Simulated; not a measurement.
# CrCl3 bilayer, AA: dipole of the cell against applied field, fitted and tested on a withheld row

System: CrCl3 bilayer, AA, 12 Cl and 4 Cr in the cell. Cell as run: a = 5.897, b = 5.897, c = 26.341 Å, angles 90.0, 90.0, 120.0°, 16 atoms. From the study “CrCl3 bilayer (AA) in a perpendicular field”.

Method: plane-wave DFT, PBEsol+U-D3(BJ), built-in PAW; response to a field along the normal, atoms held. The program's warnings: dispersion switch in reach, stability check not made and xc potential rough in thin density. Semilocal functionals give gaps that are too small, and excitons are not included.

Computed values, one withheld:

```tsv
applied field (V/Å)	dipole of the cell (e·Å)
-0.25	-0.3389
-0.03	-0.0407
0	0.0000
0.03	0.0407
0.15	?
0.25	0.3389
```

**Question.** What dipole of the cell should the row at applied field = 0.15 V/Å hold? Fit a suitable law to the other rows.

**Law.** In a weak field the induced dipole is proportional to the field, so the points should lie on a straight line whose intercept is the permanent dipole. In symbols, p = c0 + c1 F, with dipole of the cell in e·Å.

**Fit.** Least squares on 5 rows: the means are 0 for F and 0 for the value; the sums about the means are Sxx = 0.1268 and Sxy = 0.171892. So c1 = Sxy/Sxx = 1.35562 and c0 = 0 − c1 × 0 = 0.

```tsv
applied field (V/Å)	computed	fit	computed − fit
-0.25	-0.3389	-0.33891	0.00001
-0.03	-0.0407	-0.04067	-0.00003
0	0.0000	0.00000	0.00000
0.03	0.0407	0.04067	0.00003
0.25	0.3389	0.33891	-0.00001
```

The slope, 1.36 e Å²/V, is the response of the cell; times 14.40 eV Å it is a polarisability volume α of 19.5 Å³. Over the cell's area of 30.12 Å², 4πα/A = 8.14 Å, which in a slab model is d (1 − 1/ε).

**Prediction.** At applied field = 0.15 V/Å the law predicts 0.20334 e·Å. The computed value is 0.2033 e·Å, within one unit of its last digit of the prediction. The row lies between fitted rows, so this is an interpolation. The miss is of the size of the rounding of the printed values.

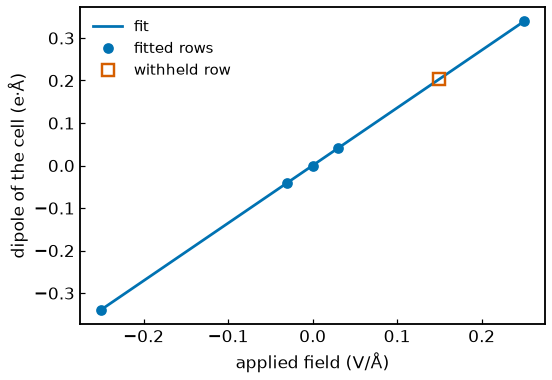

The rows, the fitted law and the withheld row.

Wall times in the study that this comes from, which may hold more runs than are used here (PBEsol+U-D3(BJ), spin-polarised, CrCl3, 16 atoms, k-mesh 12×12×1, cutoff 420 eV), all on 4 threads of Intel Xeon Platinum 8488C (Sapphire Rapids), shared host:

| run | runs | wall time |
| --- | --- | --- |
| SCF, bands and DOS | 2 | 2.7 to 2.9 min each |
| SCF and bands | 4 | 2.4 to 2.5 min each |

[Logs are printed without paths, hosts, clocks, repeated set-up lines and the standing remarks that a program may print on its own settings, such as how far it seeks lower states.]

[Hosts, paths, dates, database ids (printed as entryN), source tags and the programs' standing remarks are cut or masked in the printed files.]

[Maps of the electrostatic potential energy from the program leave out the sawtooth potential of an applied field or a dipole correction, so their vacuum need not be flat; planar profiles and work functions include it.]
